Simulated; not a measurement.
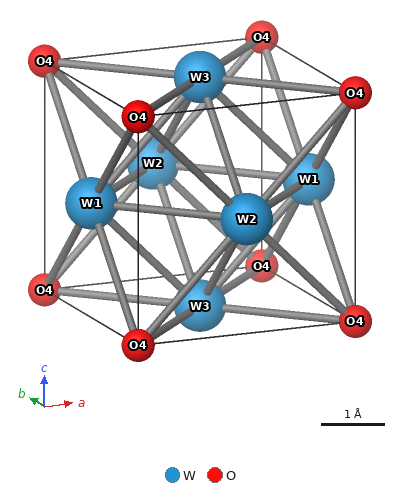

Figure 1. The structure (ball-and-stick view of the cell of the calculation, seen slightly off an axis; atoms are numbered from 1 in the order of the input).

W3O: single-point calculation

The run: single-point calculation of W3O (4 atoms in the cell). Method and program: DFT PBE, scalar-relativistic, plane waves, PAW, spin-polarised.

The structure was made by swapping elements on the sites of another compound; it need not be a known phase. It belongs to a series of runs on one base structure; here: Cu3Au (L1_2) type (Pm-3m, No. 221). Figures and captions count atoms from 1; the log counts them from 0 in places.

## The input
```yaml
crystal:
  lattice:
    - [3.78743699, 0.0, 0.0]
    - [0.0, 3.78743699, 0.0]
    - [0.0, 0.0, 3.78743699]
  atoms:
    - { symbol: W, position: [0.0, 0.5, 0.5] }
    - { symbol: W, position: [0.5, 0.0, 0.5] }
    - { symbol: W, position: [0.5, 0.5, 0.0] }
    - { symbol: O, position: [0.0, 0.0, 0.0] }
basis:
  ecutwfc: 420
kpoints:
  mp_grid: { grid: [6, 6, 6] }
hamiltonian:
  xc: pbe
scf:
  occupations: { method: gaussian, width: 0.1 }
  lower_state_search: "off"
output:
  forces: true
  stress: true
  eigenvalues: true
  populations: true
magnetization:
  spin_polarized: true
```

Run on 1 thread of Arm Neoverse V1, 24 GiB of memory available, shared host.

Run as:
```bash
dft run input.yaml --threads 1 --pin off --max-ram 2560MiB --backend cpu --events-out ev --progress --plain --runs-dir out
```

## Output
```
band count auto-derived: 34 (N_el = 48.0; filled up to band 24; 29 by the electrons, moments and atoms)
Engine: dft, aarch64-unknown-linux-gnu
Pseudopotentials: kind: paw
Pseudopotential: W, paw, valence charge 14, recommended cutoff 420 eV (normal), W.paw
Pseudopotential: O, paw, valence charge 6, recommended cutoff 420 eV (normal), O.paw
Functional definition: PBE
  parameter kappa = 0.804
  parameter beta = 0.06672455060314922
  exchange = pbe_x(kappa = kappa, mu = beta*pi^2/3)
  correlation = pbe_c(beta = beta)
Crystal: 4 atoms, lattice volume = 54.330 Å³
Basis set: ecut = 420 eV, 1045 PW (Γ), exchange–correlation on 54×54×54 points (8 copies of the dense FFT grid, shifted against one another)
Bands: 34, of which v1, the nominal top of the filled ones, is band 24 counted from 1 (23 counted from 0)
Symmetry: 48 space group operations
Space group: Pm-3m (ITA 221), of the structure as read, at distance tolerance 3.8e-5 Å
k-points: 20 of 216
Non-local potential: W, projectors of the file, l = 0: 3, l = 1: 2, l = 2: 2, l = 3: 1
Non-local potential: O, projectors of the file, l = 0: 2, l = 1: 2, l = 2: 1
PAW form: soft (Blöchl's): semilocal exchange-correlation on the pseudo side does not see the compensation charge
PAW one-centre angular grid: W, 590 points (default); XC on 64 Gauss nodes
PAW one-centre angular grid: O, 110 points (default); XC on 64 Gauss nodes
Initial density: superposition of atomic densities (chi_scale 0.1, normalization cell, long waves kept (reshape's long-wave potential 0.01 eV rms))
Initial wavefunctions: pseudopotential atomic-orbital guess
Functional: x = pbe(κ = 0.804, μ = 0.2195149727645171), c = pbe(β = 0.06672455060314922)
SCF iter   1: F=—  HF=-31718.989321 eV  |F-HF|=—  |Δ(HF+E_count)|=         —  Δρ=8.48e-2 (↑8.48e-2 ↓8.48e-2)  dr2=2.32e1  dr2_m=0.00e0  M=0.000 μB ∫|m|=0.000 μB  β_m=0.30  ethr=3.10e-3  ⟨swp⟩=5.6  Hψ=3011  notcnv=0  defer=1
preconditioner: auto → Kerker (q_TF=auto, 2.673 Å⁻¹)  [metal: Δε(μ)=0.068 eV  Ē_g=7.865 eV  σ=0.100 eV  W_gap=0.35  n_scr=18 (ndim 8)  ℏωp=24.7 eV  f_vac=0.000  D(μ)=3.30/eV (n_scr^D=26)]
spin=Collinear: Kerker preconditioning applied to the charge; magnetization (m = ρ↑ − ρ↓) channel mixes plain (no charge-response kernel on spin).
SCF iter   2: F=—  HF=-31716.174715 eV  |F-HF|=—  |Δ(HF+E_count)|=    2.81e0  Δρ=2.81e-2 (↑2.81e-2 ↓2.81e-2)  dr2=2.44e0  dr2_m=0.00e0  M=0.000 μB ∫|m|=0.000 μB  β_m=0.33  ethr=3.10e-3  ⟨swp⟩=2.9  Hψ=1334  notcnv=0  defer=26
preconditioner: auto → Resta (q_TF=auto, 2.673 Å⁻¹)  ε∞=10.2  [insulator: Δε(μ)=0.133 eV  Ē_g=8.141 eV  σ=0.100 eV  W_gap=0.63  n_scr=18 (ndim 8)  ℏωp=24.7 eV  f_vac=0.000  D(μ)=2.10/eV (n_scr^D=18)  ε∞_Penn≈10.2]
spin=Collinear: Resta preconditioning applied to the charge; magnetization (m = ρ↑ − ρ↓) channel mixes plain (no charge-response kernel on spin).
SCF iter   3: F=—  HF=-31715.817214 eV  |F-HF|=—  |Δ(HF+E_count)|=   3.58e-1  Δρ=2.03e-2 (↑2.03e-2 ↓2.03e-2)  dr2=1.11e0  dr2_m=0.00e0  M=0.000 μB ∫|m|=0.000 μB  β_m=0.66  ethr=3.10e-3  ⟨swp⟩=2.0  Hψ=927  notcnv=0  defer=31
SCF iter   4: F=—  HF=-31711.942516 eV  |F-HF|=—  |Δ(HF+E_count)|=    3.87e0  Δρ=5.40e-2 (↑5.40e-2 ↓4.96e-2)  dr2=6.66e-2  dr2_m=1.30e0  M=4.168 μB ∫|m|=4.168 μB  ethr=2.30e-3  ⟨swp⟩=2.0  Hψ=1039  notcnv=0  defer=33
Mixer restart at iter 4: flushing history
SCF iter   5: F=—  HF=-31714.806933 eV  |F-HF|=—  |Δ(HF+E_count)|=         —  Δρ=3.91e-2 (↑3.91e-2 ↓3.86e-2)  dr2=2.84e-2  dr2_m=7.44e-1  M=0.899 μB ∫|m|=0.918 μB  β_m=0.66  ethr=1.39e-4  ⟨swp⟩=3.2  Hψ=3256  notcnv=0  defer=93
SCF iter   6: F=—  HF=-31715.313810 eV  |F-HF|=—  |Δ(HF+E_count)|=   5.07e-1  Δρ=2.31e-2 (↑1.99e-2 ↓2.31e-2)  dr2=3.23e-2  dr2_m=2.23e-1  M=0.269 μB ∫|m|=0.300 μB  β_m=0.83  ethr=5.92e-5  ⟨swp⟩=2.1  Hψ=2318  notcnv=0  defer=60
SCF iter   7: F=—  HF=-31715.565170 eV  |F-HF|=—  |Δ(HF+E_count)|=   2.51e-1  Δρ=1.74e-2 (↑1.74e-2 ↓1.59e-2)  dr2=6.21e-1  dr2_m=1.53e-3  M=-0.015 μB ∫|m|=0.031 μB  β_m=0.60  ethr=5.92e-5  ⟨swp⟩=3.1  Hψ=3003  notcnv=0  defer=62
Mixer restart at iter 7: flushing history
SCF iter   8: F=—  HF=-31715.477380 eV  |F-HF|=—  |Δ(HF+E_count)|=         —  Δρ=2.17e-4 (↑2.17e-4 ↓2.17e-4)  dr2=6.98e-5  dr2_m=0.00e0  M=0.000 μB ∫|m|=0.000 μB  β_m=0.60  ethr=5.92e-5  ⟨swp⟩=4.3  Hψ=1694  notcnv=0  defer=24
SCF iter   9: F=—  HF=-31715.477383 eV  |F-HF|=—  |Δ(HF+E_count)|=   2.98e-6  Δρ=1.39e-4 (↑1.39e-4 ↓1.39e-4)  dr2=4.82e-5  dr2_m=0.00e0  M=0.000 μB ∫|m|=0.000 μB  β_m=0.56  ethr=1.45e-7  ⟨swp⟩=2.0  Hψ=1058  notcnv=0  defer=24
SCF iter  10: F=—  HF=-31715.477378 eV  |F-HF|=—  |Δ(HF+E_count)|=   5.08e-6  Δρ=7.83e-5 (↑7.83e-5 ↓7.83e-5)  dr2=9.90e-6  dr2_m=0.00e0  M=0.000 μB ∫|m|=0.000 μB  β_m=0.64  ethr=1.00e-7  ⟨swp⟩=2.0  Hψ=800  notcnv=0  defer=24
SCF iter  11: F=—  HF=-31715.477377 eV  |F-HF|=—  |Δ(HF+E_count)|=   1.09e-6  Δρ=2.68e-5 (↑2.68e-5 ↓2.68e-5)  dr2=1.16e-6  dr2_m=0.00e0  M=0.000 μB ∫|m|=0.000 μB  β_m=0.73  ethr=2.06e-8  ⟨swp⟩=2.0  Hψ=735  notcnv=0  defer=24
SCF iter  12: F=-31715.477377 eV  HF=-31715.477377 eV  |F-HF|=1.81e-8  |Δ(HF+E_count)|=   1.38e-7  Δρ=6.04e-6 (↑6.04e-6 ↓6.04e-6)  dr2=6.08e-8  dr2_m=0.00e0  M=0.000 μB ∫|m|=0.000 μB  ethr=2.08e-10  ⟨swp⟩=7.8  Hψ=2748  notcnv=0
SCF 1 converged in 12 iterations: F = -31715.477377 eV  dr2 = 6.08e-8
  greatest PAW one-centre occupation: 0.999 electrons in one spin orbital (limit 2), on the W atom at site 2 (counted from 0), in its partial waves of l = 0
```

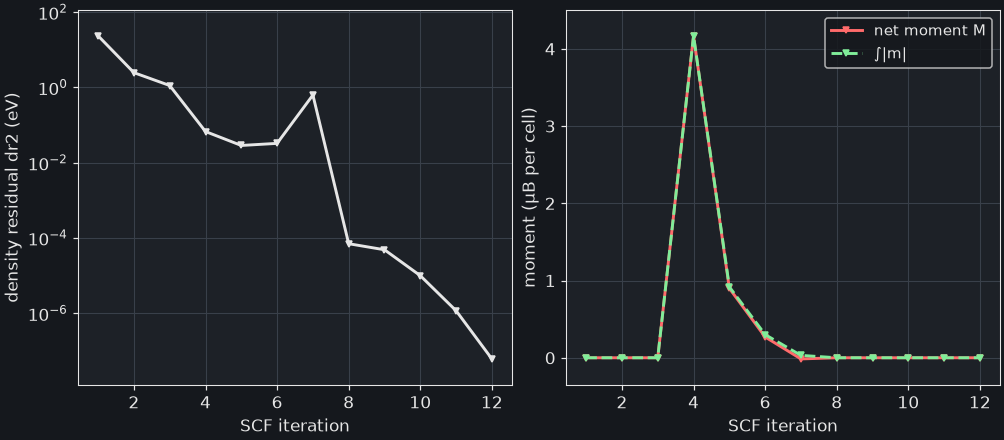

Figure 2. Convergence of the self-consistent field: density residual dr2 and magnetic moment against the SCF iteration. The residual comes down, with one marked jump up, by a factor of about 20, at step 7. The net moment starts and ends at 0.0 μB per cell, with excursions between 0.0 and 4.2 on the way, and ∫|m| falls to zero.

```
SCF converged after 12 iterations
Magnetization: 0.0000 μB (24.0000 up, 24.0000 down)
Absolute magnetization: 0.0000 μB (∫|ρ↑−ρ↓|)
Spin contamination: 0.0000 ħ² per cell (⟨S²⟩ above its minimum at these occupations)
Per-site moments (μB) at R_I (Å): [(0.0, 1.1047254813151284), (0.0, 1.1047254813151284), (0.0, 1.1047254813151284), (0.0, 1.1047254813151284)]
Free energy (F): -31715.477377 eV
Harris-Foulkes:  -31715.477377 eV  (|F-HF|=1.81e-8)
Internal energy: -31715.465790 eV  (E = F + TS)
E sigma→0 (E₀):  -31715.471583 eV
Entropy (-TS):   -0.011587 eV (-2.897 meV/atom)
Fermi energy:    21.520648 eV
--- Per-component energies (eV) ---
  E_band       = -237.644760
  E_kinetic    = 1530.945615
  E_local      = -2108.893377  (includes V_loc(G=0)·N_el)
  E_nonlocal   = 56.292945
  E_hartree    = 753.016096
  E_xc         = -875.207544
  E_vxc        = -811.541446  (∫ρ·V_xc dr)
  E_paw        = -25845.632780  (= ΣΔE_a)
  E_vpaw       = -410.481824  (= ΣTr[D̂ρ^β])
  E_aug_tail   = 0.002045  (compensation charges beyond the density's cutoff)
  E_ewald      = -5225.988790
  E_smearing   = -0.011587  (= −TS)
  E_closure    = -0.000000  (closes the sum)
  Σ components = -31715.477377   (vs F -31715.477377, Δ=0.00e0)
--- Forces (eV/Å), atoms counted from 1 ---
  atom   1  W      0.00000000    -0.00000000     0.00000000
  atom   2  W      0.00000000    -0.00000000     0.00000000
  atom   3  W      0.00000000     0.00000000     0.00000000
  atom   4  O      0.00000000    -0.00000000     0.00000000
  max |Σ_I F_I| component: 6.89e-29 eV/Å
--- Stress (GPa, compression-positive) ---
       21.985860       0.000000      -0.000000
        0.000000      21.985860       0.000000
       -0.000000       0.000000      21.985860
  P = ⅓ Tr σ = 21.9859 GPa (219.859 kbar)
--- Band table (eV; the first three rows and the last of 40) ---
  k-point 0 ↑: bands = ["-52.9194", "-52.6808", "-52.6808", "-17.8257", "-17.8257", "-17.8257", "-16.9888", "-16.9888", "-16.9888", "-16.4516", "-16.4516", "-16.4516", "1.5864", "12.6529", "16.2602", "16.2602", "16.2602", "16.4061", "16.4061", "16.4061", "16.4148", "16.4148", "16.6405", "22.4849", "22.4849", "22.4849", "25.1361", "25.1361", "26.9990", "27.8064", "27.8064", "27.8064", "28.0109", "28.0109"]
  k-point 1 ↑: bands = ["-52.9053", "-52.6949", "-52.6806", "-17.7759", "-17.7759", "-17.7491", "-17.0081", "-17.0081", "-16.9974", "-16.5583", "-16.4900", "-16.4900", "1.6537", "12.9737", "14.9552", "15.7507", "15.7507", "16.5373", "16.8605", "16.8876", "17.1831", "17.1831", "18.1034", "22.1237", "22.7420", "22.7420", "24.3323", "25.1416", "25.2751", "25.2751", "26.2036", "26.3174", "28.0137", "30.0511"]
  k-point 2 ↑: bands = ["-52.8691", "-52.7313", "-52.6803", "-17.6543", "-17.6543", "-17.5331", "-17.0700", "-17.0700", "-17.0143", "-16.8340", "-16.5653", "-16.5653", "1.7908", "13.1393", "14.8049", "15.3633", "15.3633", "16.8418", "17.9084", "18.0482", "18.4664", "18.4664", "19.3784", "21.4024", "22.4269", "22.4675", "22.4675", "23.5307", "23.5307", "24.0304", "24.0785", "25.3939", "28.0194", "30.9907"]
  k-point 19 ↓: bands = ["-52.7591", "-52.7591", "-52.7591", "-18.2763", "-17.7300", "-17.7300", "-17.7300", "-16.5274", "-16.5274", "-16.5274", "-16.4661", "-16.4661", "1.7824", "15.4953", "15.4953", "15.4953", "15.6659", "15.6659", "15.6659", "18.1549", "19.6599", "19.6599", "19.6599", "22.0096", "22.0096", "22.0096", "22.3714", "23.7218", "23.7218", "26.6838", "26.6838", "26.6838", "27.0363", "27.0363"]
--- Löwdin populations: 4 sites ---
  site symbol       q [e]    m [muB]
     0      W     13.7073     0.0000
     1      W     13.7073     0.0000
     2      W     13.7073     0.0000
     3      O      6.6416     0.0000
  spilling = 0.004926 (of n_electrons = 48.000000)
```

## File populations.tsv
```
# site	symbol	l	j	q_up	q_dn
# orbitals = lowdin
# n_electrons = 48.000000
# spilling = 0.004926
0	W	0_5S	-	0.979200	0.979200
0	W	0_6S	-	0.394528	0.394528
0	W	1_5P	-	2.989617	2.989617
0	W	2_5D	-	2.490320	2.490320
1	W	0_5S	-	0.979200	0.979200
1	W	0_6S	-	0.394528	0.394528
1	W	1_5P	-	2.989617	2.989617
1	W	2_5D	-	2.490320	2.490320
2	W	0_5S	-	0.979200	0.979200
2	W	0_6S	-	0.394528	0.394528
2	W	1_5P	-	2.989617	2.989617
2	W	2_5D	-	2.490320	2.490320
3	O	0_2S	-	0.995484	0.995484
3	O	1_2P	-	2.325300	2.325300
```

## Results in brief

```tsv
quantity	value
outcome	converged
space group (tolerance 0.01 Å)	Pm-3m (221)
electrons treated	48
free energy	−31715.4774 eV
Fermi energy	21.521 eV
gap on the k-point mesh	none (metallic)
net moment of the cell	0.00 μB
integrated absolute moment	0.00 μB
pressure	21.99 GPa
largest force (length of the vector)	under 0.001 eV/Å
wall time	4.8 s
peak memory	0.33 GiB
```

## Remarks

The program warns: spin is on but no starting moments are given; the state was not tested for a lower one. Spin–orbit coupling is left out, which matters for W. The cell is under a pressure of 22 GPa at this level, so it is not at its equilibrium volume.
